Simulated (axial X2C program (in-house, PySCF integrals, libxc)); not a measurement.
# AtH: relativistic diatomic calculation

System: AtH, single determinant with Ω = 0. The distance is the PBE0 minimum at charge 0.
Method: expectation values, HF and Kohn-Sham, two-component X2C with atomic mean-field Coulomb and Gaunt terms, At dyall-cv3z, H dyall-v3z (cores contracted) (axial X2C program (in-house, PySCF integrals, libxc)).

## Input file
```
{"zs": [85, 1], "q": 0, "bas": ["dyall-cv3z", "dyall-v3z"], "r0": 1.79, "levels": ["PBE0", "HF", "BP86", "r2SCAN", "TPSSh"], "nst": 3}
```

The line is the task of a batch: nuclear charges, charge, bases, the levels to run, a first guess of the distance and further settings. This report covers the levels named above. The log is that of the reference distance, started from orbitals converged before.

Launched within a batch (the task file carries these settings):
```bash
python <driver script> task.json out
```

## Output
```
two-component X2C + atomic mean field  PBE0
basis functions 165  fitting functions 914  grid points 5074
iter        total energy     max residual
   1     -22885.306916718     1.25e-05
   2     -22885.306916723     8.79e-06
   3     -22885.306916725     1.81e-06
converged
one-electron -31258.78605142  Coulomb 8791.93266157  exact exchange -103.77790521  xc functional -317.70498721  nuclear repulsion 26.00003637  atomic mean-field constant -22.97067083
```

## Expectation values by level of theory

| quantity | PBE0 | HF | BP86 | r2SCAN | TPSSh |
| --- | --- | --- | --- | --- | --- |
| effective field for an electron dipole moment (GV/cm) | – | – | – | – | – |
| field gradient at the first nucleus (a.u.) | 24.1 | 26.0 | 23.4 | 24.3 | 24.4 |
| field gradient at the second nucleus (a.u.) | 0.126 | 0.128 | 0.126 | 0.126 | 0.129 |
| A∥/gI, first nucleus (MHz) | – | – | – | – | – |
| A∥/gI, second nucleus (MHz) | – | – | – | – | – |

Each column comes from one determinant, in a basis with contracted cores. A dash marks a value that vanishes by symmetry, wasn't computed or didn't converge. The spread over the levels shows only part of the uncertainty.

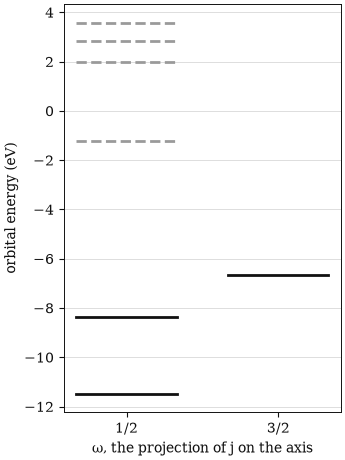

*Orbital energies (PBE0) near the frontier at 1.73 Å, filled (solid) and empty (dashed); the Kramers partners at −ω are degenerate and not drawn.*

The highest filled spinor (3/2; 97 % At p, 2 % H p) lies at −6.67 eV, the lowest empty one (1/2; 35 % H s, 31 % At p) at −1.21 eV.

## Results in brief

| quantity | value |
| --- | --- |
| outcome | converged |
| hardware | 1 thread of Arm Neoverse V2, 24 GiB of memory available, shared host |
| wall time | 1.8 s |
| peak memory | 0.33 GiB |
